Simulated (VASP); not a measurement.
Geometry relaxation, with input and output: ZrNbO4 (part 1 of 6)

- system: ZrNbO4 (6 atoms in the cell)
- method: Kohn-Sham DFT of a periodic cell, PBE, VASP PAW PBE potentials, recommended, no spin polarisation (VASP 6.6.1)

The structure was built on a prototype by a generator; it need not be a known phase. The run did not end well.

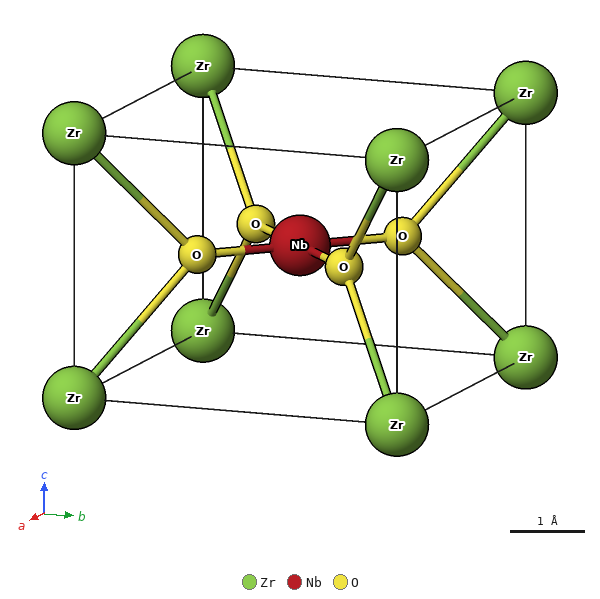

Fig. 1: The input geometry (ball-and-stick view of the cell of the calculation, seen slightly off an axis).

INCAR:
```
SYSTEM = ZrNbO4
PREC     = Normal         ! precision mode
ENCUT    = 520            ! plane-wave cutoff, eV
EDIFF    = 1E-4           ! SCF threshold, eV
ISMEAR   = 0              ! smearing method
SIGMA    = 0.15           ! smearing width, eV
LREAL    = .FALSE.        ! projectors in reciprocal space
LASPH    = .TRUE.         ! aspherical terms in the spheres
NELM     = 60             ! most SCF steps
ALGO     = Fast           ! electronic algorithm
ISIF     = 3              ! what is computed and relaxed
LWAVE    = .FALSE.        ! write WAVECAR
LCHARG   = .FALSE.        ! write CHGCAR
GGA      = PE             ! functional
IBRION   = 2              ! ionic algorithm
NSW      = 24             ! ionic steps
EDIFFG   = -0.08          ! ionic threshold
```

KPOINTS:
```
Automatic mesh
0
G
  3 3 4
  0 0 0
```

POSCAR:
```
ZrNbO4
1.0
    4.7413485700      0.0000000000      0.0000000000
    0.0000000000      4.7413485700      0.0000000000
    0.0000000000      0.0000000000      3.6918837300
Zr Nb O
1 1 4
Direct
    0.0000000000      0.0000000000      0.0000000000
    0.5000000000      0.5000000000      0.5000000000
    0.7273864300      0.7273864300      0.5000000000
    0.2726135700      0.2726135700      0.5000000000
    0.7273864300      0.2726135700      0.5000000000
    0.2726135700      0.7273864300      0.5000000000
```

Machine: 1 thread of Intel Xeon (Granite Rapids), 64 GiB of memory available, shared host.

Command:
```bash
cat potpaw_PBE.64/Zr_sv/POTCAR potpaw_PBE.64/Nb_sv/POTCAR potpaw_PBE.64/O/POTCAR > POTCAR
mpirun -np 1 vasp_std > vasp.out
```

OSZICAR:
```
N       E                     dE             d eps       ncg     rms          rms(c)
DAV:   1     0.569011569783E+03    0.56901E+03   -0.27645E+04   522   0.168E+03
DAV:   2    -0.208622117291E+01   -0.57110E+03   -0.55520E+03   702   0.553E+02
DAV:   3    -0.467002883479E+02   -0.44614E+02   -0.44025E+02   834   0.144E+02
DAV:   4    -0.492950485782E+02   -0.25948E+01   -0.25886E+01   828   0.278E+01
DAV:   5    -0.493691896836E+02   -0.74141E-01   -0.74107E-01   762   0.466E+00    0.606E+01
RMM:   6    -0.301686401768E+02    0.19201E+02   -0.70171E+01   603   0.428E+01    0.219E+01
RMM:   7    -0.306905193461E+02   -0.52188E+00   -0.90193E+00   701   0.149E+01    0.140E+01
RMM:   8    -0.308693595528E+02   -0.17884E+00   -0.30123E+00   738   0.787E+00    0.118E+00
RMM:   9    -0.309402924265E+02   -0.70933E-01   -0.92075E-01   774   0.412E+00    0.648E-01
RMM:  10    -0.309825147505E+02   -0.42222E-01   -0.41531E-01   761   0.253E+00    0.808E-01
RMM:  11    -0.310186809457E+02   -0.36166E-01   -0.41572E-01   779   0.204E+00    0.845E-01
RMM:  12    -0.310205800496E+02   -0.18991E-02   -0.14750E-01   742   0.164E+00    0.203E-01
RMM:  13    -0.310357991066E+02   -0.15219E-01   -0.15140E-01   758   0.113E+00    0.308E-01
RMM:  14    -0.310401058436E+02   -0.43067E-02   -0.62155E-02   748   0.981E-01    0.168E-01
RMM:  15    -0.310465207186E+02   -0.64149E-02   -0.69873E-02   698   0.729E-01    0.751E-02
RMM:  16    -0.310498109438E+02   -0.32902E-02   -0.34019E-02   633   0.591E-01    0.765E-02
RMM:  17    -0.310532797057E+02   -0.34688E-02   -0.36556E-02   578   0.504E-01    0.877E-02
RMM:  18    -0.310552613257E+02   -0.19816E-02   -0.21304E-02   560   0.426E-01    0.101E-01
RMM:  19    -0.310572142587E+02   -0.19529E-02   -0.20481E-02   536   0.366E-01    0.137E-01
RMM:  20    -0.310584100540E+02   -0.11958E-02   -0.12840E-02   495   0.319E-01    0.156E-01
RMM:  21    -0.310596652960E+02   -0.12552E-02   -0.12402E-02   504   0.284E-01    0.187E-01
RMM:  22    -0.310603995066E+02   -0.73421E-03   -0.79759E-03   495   0.256E-01    0.201E-01
RMM:  23    -0.310611232437E+02   -0.72374E-03   -0.74083E-03   474   0.229E-01    0.225E-01
RMM:  24    -0.310615550069E+02   -0.43176E-03   -0.51066E-03   458   0.200E-01    0.229E-01
RMM:  25    -0.310619746515E+02   -0.41964E-03   -0.46069E-03   468   0.180E-01    0.250E-01
RMM:  26    -0.310622500329E+02   -0.27538E-03   -0.32002E-03   445   0.162E-01    0.244E-01
RMM:  27    -0.310625267235E+02   -0.27669E-03   -0.30800E-03   427   0.144E-01    0.249E-01
RMM:  28    -0.310627434462E+02   -0.21672E-03   -0.21944E-03   380   0.123E-01    0.262E-01
RMM:  29    -0.310629155064E+02   -0.17206E-03   -0.17740E-03   336   0.108E-01    0.272E-01
RMM:  30    -0.310629865970E+02   -0.71091E-04   -0.13656E-03   337   0.103E-01    0.268E-01
RMM:  31    -0.310630994403E+02   -0.11284E-03   -0.11884E-03   310   0.903E-02    0.273E-01
RMM:  32    -0.310631625764E+02   -0.63136E-04   -0.86843E-04   303   0.899E-02
   1 F= -.31063163E+02 E0= -.31038915E+02  d E =-.310632E+02
       N       E                     dE             d eps       ncg     rms          rms(c)
DAV:   1    -0.137842413646E+03   -0.10678E+03   -0.19363E+04   860   0.701E+02    0.615E+02
RMM:   2     0.508816943962E+02    0.18872E+03   -0.28778E+03   748   0.405E+02    0.224E+02
RMM:   3     0.651291099186E+02    0.14247E+02   -0.64926E+02   653   0.189E+02    0.156E+02
RMM:   4     0.627270034407E+02   -0.24021E+01   -0.20417E+02   741   0.976E+01    0.103E+02
RMM:   5     0.874987106909E+02    0.24772E+02   -0.99208E+01   699   0.499E+01    0.749E+01
RMM:   6     0.870430070926E+02   -0.45570E+00   -0.65172E+01   672   0.356E+01    0.283E+01
RMM:   7     0.839787888947E+02   -0.30642E+01   -0.23884E+01   744   0.292E+01    0.185E+01
RMM:   8     0.850678983331E+02    0.10891E+01   -0.96751E+00   801   0.205E+01    0.993E+00
RMM:   9     0.858697764030E+02    0.80188E+00    0.29122E+00   730   0.183E+01    0.568E+00
RMM:  10     0.857771263686E+02   -0.92650E-01    0.22288E+00   764   0.137E+01    0.217E+00
RMM:  11     0.869648593108E+02    0.11877E+01    0.11620E+01   806   0.117E+01    0.119E+00
RMM:  12     0.869998364198E+02    0.34977E-01    0.28646E+00   839   0.974E+00    0.200E+00
RMM:  13     0.869232846300E+02   -0.76552E-01    0.27383E-02   833   0.843E+00    0.244E+00
RMM:  14     0.869488678565E+02    0.25583E-01    0.25820E-01   786   0.815E+00    0.286E+00
RMM:  15     0.873110042021E+02    0.36214E+00    0.11505E+00   774   0.810E+00    0.214E+00
RMM:  16     0.876435056781E+02    0.33250E+00    0.17082E+00   760   0.824E+00    0.180E+00
RMM:  17     0.877823002848E+02    0.13879E+00    0.12877E+00   772   0.778E+00    0.198E+00
RMM:  18     0.878872842478E+02    0.10498E+00    0.82492E-01   724   0.740E+00    0.206E+00
RMM:  19     0.879317039244E+02    0.44420E-01    0.20114E-01   681   0.718E+00    0.216E+00
RMM:  20     0.880401436757E+02    0.10844E+00    0.69736E-01   689   0.708E+00    0.201E+00
RMM:  21     0.878581237543E+02   -0.18202E+00   -0.12569E+00   753   0.689E+00    0.281E+00
RMM:  22     0.881139868304E+02    0.25586E+00    0.13325E+00   796   0.724E+00    0.162E+00
RMM:  23     0.880677484767E+02   -0.46238E-01   -0.31720E-01   713   0.669E+00    0.183E+00
RMM:  24     0.882609597863E+02    0.19321E+00    0.12627E+00   763   0.701E+00    0.103E+00
RMM:  25     0.881796603693E+02   -0.81299E-01   -0.56911E-01   675   0.653E+00    0.175E+00
RMM:  26     0.882507736048E+02    0.71113E-01    0.26271E-01   622   0.637E+00    0.164E+00
RMM:  27     0.882496228960E+02   -0.11507E-02   -0.23755E-01   546   0.623E+00    0.177E+00
RMM:  28     0.882491137604E+02   -0.50914E-03   -0.19258E-01   542   0.615E+00    0.183E+00
RMM:  29     0.882641633804E+02    0.15050E-01   -0.95632E-02   540   0.609E+00    0.186E+00
RMM:  30     0.882433108567E+02   -0.20853E-01   -0.35596E-01   531   0.601E+00    0.193E+00
RMM:  31     0.882644738658E+02    0.21163E-01    0.38524E-03   520   0.597E+00    0.193E+00
RMM:  32     0.883091683373E+02    0.44694E-01   -0.10946E-01   583   0.604E+00    0.177E+00
RMM:  33     0.883788864655E+02    0.69718E-01    0.19740E-01   571   0.613E+00    0.160E+00
RMM:  34     0.883946517305E+02    0.15765E-01   -0.55503E-02   510   0.602E+00    0.150E+00
RMM:  35     0.884155564258E+02    0.20905E-01    0.23474E-03   503   0.598E+00    0.158E+00
RMM:  36     0.884485041303E+02    0.32948E-01    0.17385E-02   501   0.595E+00    0.157E+00
RMM:  37     0.884753696552E+02    0.26866E-01    0.78355E-03   477   0.593E+00    0.162E+00
RMM:  38     0.884842315240E+02    0.88619E-02   -0.10229E-01   491   0.587E+00    0.174E+00
RMM:  39     0.885084517795E+02    0.24220E-01   -0.12997E-02   537   0.585E+00    0.176E+00
RMM:  40     0.885502181384E+02    0.41766E-01    0.80268E-02   608   0.588E+00    0.166E+00
RMM:  41     0.885541374438E+02    0.39193E-02   -0.17026E-01   487   0.578E+00    0.171E+00
RMM:  42     0.885696253882E+02    0.15488E-01   -0.12732E-01   538   0.574E+00    0.165E+00
RMM:  43     0.885309651783E+02   -0.38660E-01   -0.55031E-01   480   0.563E+00    0.171E+00
RMM:  44     0.885336398479E+02    0.26747E-02   -0.23180E-01   486   0.561E+00    0.162E+00
RMM:  45     0.885088490736E+02   -0.24791E-01   -0.43861E-01   478   0.552E+00    0.163E+00
RMM:  46     0.884878413912E+02   -0.21008E-01   -0.36629E-01   465   0.548E+00    0.164E+00
RMM:  47     0.884450079380E+02   -0.42833E-01   -0.51613E-01   470   0.542E+00    0.175E+00
RMM:  48     0.884181527449E+02   -0.26855E-01   -0.42647E-01   464   0.537E+00    0.176E+00
RMM:  49     0.884006405785E+02   -0.17512E-01   -0.36903E-01   463   0.533E+00    0.176E+00
RMM:  50     0.883697458345E+02   -0.30895E-01   -0.47524E-01   455   0.529E+00    0.176E+00
RMM:  51     0.883581687720E+02   -0.11577E-01   -0.32910E-01   465   0.529E+00    0.171E+00
RMM:  52     0.883308069969E+02   -0.27362E-01   -0.46099E-01   466   0.528E+00    0.173E+00
RMM:  53     0.883203859233E+02   -0.10421E-01   -0.29229E-01   466   0.526E+00    0.170E+00
RMM:  54     0.882911257066E+02   -0.29260E-01   -0.43429E-01   464   0.522E+00    0.178E+00
RMM:  55     0.882722100758E+02   -0.18916E-01   -0.30350E-01   460   0.519E+00    0.183E+00
RMM:  56     0.882449703106E+02   -0.27240E-01   -0.44010E-01   427   0.515E+00    0.185E+00
RMM:  57     0.882710075963E+02    0.26037E-01   -0.90113E-02   580   0.529E+00    0.168E+00
RMM:  58     0.882487874497E+02   -0.22220E-01   -0.40925E-01   465   0.517E+00    0.168E+00
RMM:  59     0.882419181235E+02   -0.68693E-02   -0.20480E-01   462   0.515E+00    0.176E+00
RMM:  60     0.882270255739E+02   -0.14893E-01   -0.33745E-01   462   0.513E+00
   2 F= 0.88227026E+02 E0= 0.88267244E+02  d E =0.119290E+03
       N       E                     dE             d eps       ncg     rms          rms(c)
DAV:   1    -0.486589259634E+02   -0.13690E+03   -0.18981E+04   702   0.903E+02    0.125E+02
RMM:   2     0.341355241556E+01    0.52072E+02   -0.10151E+03   727   0.257E+02    0.608E+01
RMM:   3     0.283571367130E+02    0.24944E+02   -0.41779E+02   729   0.151E+02    0.463E+01
RMM:   4     0.152910940465E+02   -0.13066E+02   -0.12364E+02   787   0.728E+01    0.319E+01
RMM:   5     0.357302400394E+01   -0.11718E+02   -0.78158E+01   744   0.489E+01    0.131E+01
RMM:   6     0.434046063964E+01    0.76744E+00   -0.27141E+01   811   0.278E+01    0.830E+00
RMM:   7     0.452356739883E+01    0.18311E+00   -0.24262E+01   788   0.218E+01    0.540E+00
RMM:   8     0.408327521917E+01   -0.44029E+00   -0.17906E+01   828   0.183E+01    0.296E+00
RMM:   9     0.337949511213E+01   -0.70378E+00   -0.63214E+00   853   0.146E+01    0.260E+00
RMM:  10     0.264935799202E+01   -0.73014E+00   -0.90922E+00   819   0.139E+01    0.239E+00
RMM:  11     0.279521294335E+01    0.14585E+00   -0.58672E-02   834   0.118E+01    0.441E-01
RMM:  12     0.245522975558E+01   -0.33998E+00   -0.34708E+00   899   0.102E+01    0.664E-01
RMM:  13     0.244615967768E+01   -0.90701E-02   -0.40107E-01   845   0.943E+00    0.298E-01
RMM:  14     0.229052293154E+01   -0.15564E+00   -0.18114E+00   880   0.883E+00    0.269E-01
RMM:  15     0.225857195397E+01   -0.31951E-01   -0.56442E-01   852   0.845E+00    0.137E-01
RMM:  16     0.215441737443E+01   -0.10415E+00   -0.12884E+00   806   0.809E+00    0.219E-01
RMM:  17     0.210402733845E+01   -0.50390E-01   -0.73431E-01   855   0.796E+00    0.449E-01
RMM:  18     0.201586640831E+01   -0.88161E-01   -0.11583E+00   850   0.766E+00    0.380E-01
RMM:  19     0.192126325515E+01   -0.94603E-01   -0.12071E+00   808   0.746E+00    0.529E-01
RMM:  20     0.178820344609E+01   -0.13306E+00   -0.15963E+00   768   0.723E+00    0.912E-01
RMM:  21     0.174300207516E+01   -0.45201E-01   -0.73048E-01   758   0.710E+00    0.102E+00
RMM:  22     0.168516812219E+01   -0.57834E-01   -0.85290E-01   752   0.690E+00    0.125E+00
RMM:  23     0.165908447883E+01   -0.26084E-01   -0.63977E-01   780   0.679E+00    0.121E+00
RMM:  24     0.162338521575E+01   -0.35699E-01   -0.67825E-01   734   0.663E+00    0.134E+00
RMM:  25     0.160401845625E+01   -0.19367E-01   -0.54698E-01   731   0.655E+00    0.134E+00
RMM:  26     0.159634590179E+01   -0.76726E-02   -0.40175E-01   713   0.643E+00    0.147E+00
RMM:  27     0.158368135505E+01   -0.12665E-01   -0.47867E-01   715   0.637E+00    0.153E+00
RMM:  28     0.156914543942E+01   -0.14536E-01   -0.48596E-01   698   0.628E+00    0.178E+00
RMM:  29     0.157448398785E+01    0.53385E-02   -0.35290E-01   697   0.623E+00    0.179E+00
RMM:  30     0.158443187616E+01    0.99479E-02   -0.28632E-01   687   0.616E+00    0.187E+00
RMM:  31     0.159175947250E+01    0.73276E-02   -0.31091E-01   675   0.614E+00    0.189E+00
RMM:  32     0.161166904166E+01    0.19910E-01   -0.19561E-01   671   0.608E+00    0.194E+00
RMM:  33     0.162439120031E+01    0.12722E-01   -0.28568E-01   667   0.607E+00    0.195E+00
RMM:  34     0.165037570000E+01    0.25984E-01   -0.15318E-01   661   0.602E+00    0.198E+00
RMM:  35     0.167135777166E+01    0.20982E-01   -0.27731E-01   692   0.606E+00    0.192E+00
RMM:  36     0.170138736742E+01    0.30030E-01   -0.12805E-01   655   0.600E+00    0.195E+00
RMM:  37     0.171970328244E+01    0.18316E-01   -0.26418E-01   656   0.600E+00    0.197E+00
RMM:  38     0.175458268502E+01    0.34879E-01   -0.11942E-01   644   0.597E+00    0.198E+00
RMM:  39     0.177520301945E+01    0.20620E-01   -0.27100E-01   640   0.598E+00    0.200E+00
RMM:  40     0.180908515087E+01    0.33882E-01   -0.12363E-01   642   0.598E+00    0.205E+00
RMM:  41     0.183062395053E+01    0.21539E-01   -0.27276E-01   639   0.598E+00    0.208E+00
RMM:  42     0.186622279170E+01    0.35599E-01   -0.15948E-01   628   0.601E+00    0.211E+00
RMM:  43     0.187295285067E+01    0.67301E-02   -0.47222E-01   621   0.596E+00    0.212E+00
RMM:  44     0.187301768851E+01    0.64838E-04   -0.54967E-01   599   0.592E+00    0.213E+00
RMM:  45     0.183640198859E+01   -0.36616E-01   -0.88070E-01   609   0.592E+00    0.213E+00
RMM:  46     0.186652808634E+01    0.30126E-01   -0.21713E-01   591   0.589E+00    0.216E+00
RMM:  47     0.190426997976E+01    0.37742E-01   -0.20309E-01   621   0.593E+00    0.214E+00
RMM:  48     0.195646936795E+01    0.52199E-01   -0.10317E-01   634   0.598E+00    0.210E+00
RMM:  49     0.199704740414E+01    0.40578E-01   -0.25369E-01   673   0.603E+00    0.205E+00
RMM:  50     0.205037451766E+01    0.53327E-01   -0.76299E-02   623   0.606E+00    0.205E+00
RMM:  51     0.208679352974E+01    0.36419E-01   -0.25871E-01   611   0.608E+00    0.206E+00
RMM:  52     0.214037566900E+01    0.53582E-01   -0.44499E-02   604   0.615E+00    0.201E+00
RMM:  53     0.217155657693E+01    0.31181E-01   -0.34023E-01   598   0.618E+00    0.198E+00
RMM:  54     0.221537658612E+01    0.43820E-01   -0.23299E-01   586   0.623E+00    0.197E+00
RMM:  55     0.225195699260E+01    0.36580E-01   -0.32286E-01   581   0.623E+00    0.198E+00
RMM:  56     0.227084593378E+01    0.18889E-01   -0.52805E-01   574   0.624E+00    0.197E+00
RMM:  57     0.232776623907E+01    0.56920E-01   -0.87984E-02   584   0.628E+00    0.205E+00
RMM:  58     0.240293952598E+01    0.75173E-01    0.66349E-03   572   0.630E+00    0.206E+00
RMM:  59     0.246545839234E+01    0.62519E-01   -0.15467E-01   567   0.634E+00    0.207E+00
RMM:  60     0.254666896236E+01    0.81211E-01    0.16142E-02   554   0.641E+00
   3 F= 0.25466690E+01 E0= 0.25926919E+01  d E =0.336098E+02
       N       E                     dE             d eps       ncg     rms          rms(c)
DAV:   1    -0.279139112349E+02   -0.30379E+02   -0.39730E+02   692   0.874E+01    0.666E+00
RMM:   2    -0.296462625208E+02   -0.17324E+01   -0.34114E+01   651   0.284E+01    0.649E+00
RMM:   3    -0.302857060630E+02   -0.63944E+00   -0.11356E+01   669   0.122E+01    0.348E+00
RMM:   4    -0.304791559074E+02   -0.19345E+00   -0.52779E+00   731   0.874E+00    0.259E+00
RMM:   5    -0.305770152462E+02   -0.97859E-01   -0.63290E-01   765   0.501E+00    0.105E+00
RMM:   6    -0.306859097304E+02   -0.10889E+00   -0.12290E+00   795   0.388E+00    0.288E-01
RMM:   7    -0.307371994745E+02   -0.51290E-01   -0.53238E-01   839   0.312E+00    0.358E-01
RMM:   8    -0.307647278690E+02   -0.27528E-01   -0.30162E-01   818   0.265E+00    0.215E-01
RMM:   9    -0.307640519335E+02    0.67594E-03   -0.91379E-03   773   0.251E+00    0.144E-01
RMM:  10    -0.307826152483E+02   -0.18563E-01   -0.20832E-01   756   0.227E+00    0.213E-01
RMM:  11    -0.307832899719E+02   -0.67472E-03   -0.24061E-02   655   0.205E+00    0.260E-01
RMM:  12    -0.307833441442E+02   -0.54172E-04   -0.16790E-02   642   0.193E+00    0.336E-01
RMM:  13    -0.307815589647E+02    0.17852E-02    0.23199E-03   619   0.182E+00    0.408E-01
RMM:  14    -0.307782759962E+02    0.32830E-02    0.15793E-02   591   0.174E+00    0.451E-01
RMM:  15    -0.307759924198E+02    0.22836E-02    0.12956E-02   597   0.168E+00    0.517E-01
RMM:  16    -0.307743353697E+02    0.16571E-02    0.12366E-02   631   0.165E+00    0.607E-01
RMM:  17    -0.307618341689E+02    0.12501E-01    0.87824E-02   612   0.160E+00    0.540E-01
RMM:  18    -0.307559130499E+02    0.59211E-02    0.37899E-02   532   0.154E+00    0.543E-01
RMM:  19    -0.307494519681E+02    0.64611E-02    0.46155E-02   521   0.149E+00    0.553E-01
RMM:  20    -0.307398107204E+02    0.96412E-02    0.65356E-02   542   0.151E+00    0.526E-01
RMM:  21    -0.307348379658E+02    0.49728E-02    0.28454E-02   491   0.149E+00    0.569E-01
RMM:  22    -0.307317240243E+02    0.31139E-02    0.12994E-02   475   0.147E+00    0.595E-01
RMM:  23    -0.307317253897E+02   -0.13654E-05   -0.21254E-02   497   0.151E+00    0.536E-01
RMM:  24    -0.307213988552E+02    0.10327E-01    0.78931E-02   487   0.148E+00    0.570E-01
```

Timing: the PBE cell relaxation behind this (6 atoms in its input) lasted 3.9 min of wall time on one MPI rank of Intel Xeon 6975P-C (Granite Rapids). The machine was shared with other jobs.
